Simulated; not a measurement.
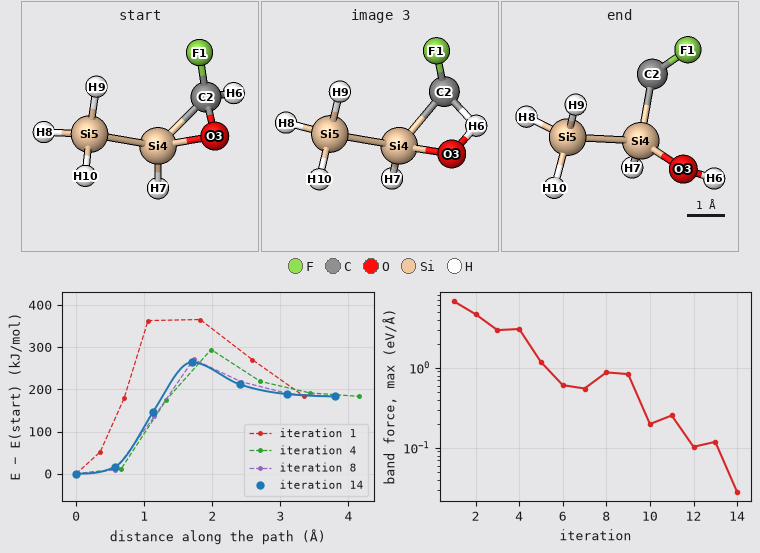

A search for the minimum-energy path of CH5FOSi2 by the nudged elastic band. Images are numbered from 0 (start) to 6 (end). The plot follows the band through its iterations. The picture is a ball-and-stick view, seen at a tilt.

These are results of UKS B3LYP/def2-SVP, not measurements. Set-up: 5 movable images; climbing image; force threshold 0.05 eV/Å; iteration limit 18; starting path through a guess of the saddle point.

How did the profile develop, and is the result final?

Answer. The result is final at these settings. The band converged in 14 iterations. The largest component of the band force went from 6.8 to 0.028 eV/Å. The climbing image converged on the top of the path. Its vibrational analysis gives one imaginary mode (1446i cm⁻¹), as a transition state must have. The first iteration put the highest image at 365.4 kJ/mol. The highest point, image 3, lies 264.0 kJ/mol above the start and 80.8 kJ/mol above the end; the end is at +183.2 kJ/mol relative to the start.

The run took 13 min on 2 threads of AMD EPYC 7571, on a shared host, peak memory 0.38 GiB.
